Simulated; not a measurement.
# Y on Mg(0001): the work function

The potential energy of an electron, averaged over planes parallel to the surface, for a clean slab of Mg(0001) and one with Y on its upper face (PBE). Zero is each slab's Fermi level.

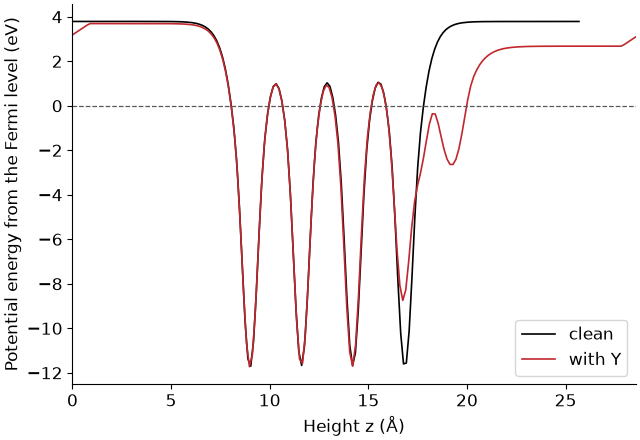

There is one Y atom to 35.7 Å² of surface. Y lowers the work function of the covered face from 3.79 to 2.68 eV; the bare lower face of the same slab stays at 3.69 eV. A drop means that the layer carries a dipole with its positive end outwards, of 0.22 e Å for each adsorbate. The slopes at the cell's edges are the counter-step of the dipole correction.

Unless a measurement is named, the values are calculated.

Measured cost of the runs behind these results (PBE, cutoff 420 eV), all on 4 threads of Arm Neoverse V1, shared host:

| run | formula | atoms | k-mesh | wall time |
| --- | --- | --- | --- | --- |
| relaxation of atoms | Mg | 4 | 12×12×1 | 4.5 s |
| relaxation of atoms and DOS | YMg16 | 17 | 6×6×1 | 2.2 min |
